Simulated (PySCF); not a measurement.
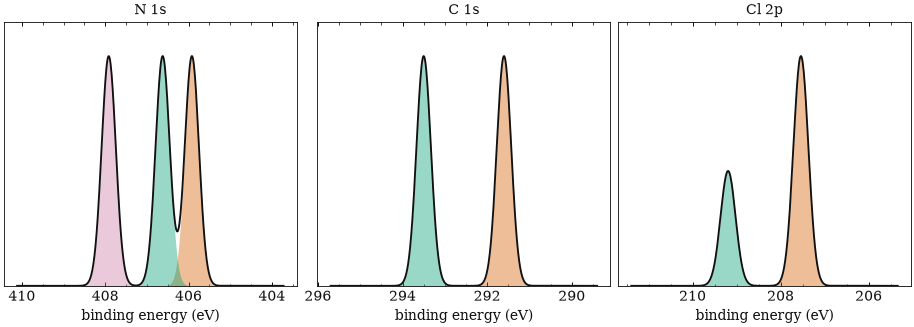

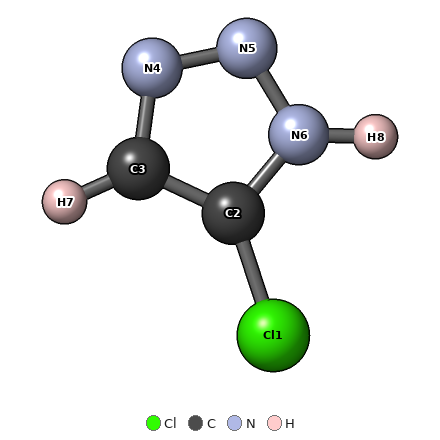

Simulated XPS of C₂H₂ClN₃, SMILES Clc1cnn[nH]1. Vertical core-electron binding energies by ΔSCF (SCAN, pcX-2 on the ionised atom, pcseg-1 elsewhere, spin-free X2C; PySCF, at a GFN2-xTB geometry (no frequency check)), gas phase, against the vacuum level. One atom of each kind was ionised; within a panel, areas follow the number of like atoms and 2j + 1 (2p levels are split by first-order spin-orbit coupling, an approximation), each panel is scaled alone, Gaussians of 0.4 eV full width. Only the regions named are shown.

> Which atoms give which peak?

```csv
level,atoms,binding energy (eV)
N 1s,N6,407.9
N 1s,N5,406.6
N 1s,N4,405.9
C 1s,C2,293.5
C 1s,C3,291.6
Cl 2p1/2,Cl1,209.2
Cl 2p3/2,Cl1,207.5
```

> How large is the chemical shift across the N 1s region?

2.0 eV, from N4 at 405.9 eV to N6 at 407.9 eV.

Caveats: the tight-binding geometry is rougher than a DFT one and adds to the error.

Run time: the PySCF run behind this (8 atoms in its input) took 33 s on one thread of Arm Neoverse V2, with a peak memory of 0.44 GiB. The host was shared, so the time is rough.
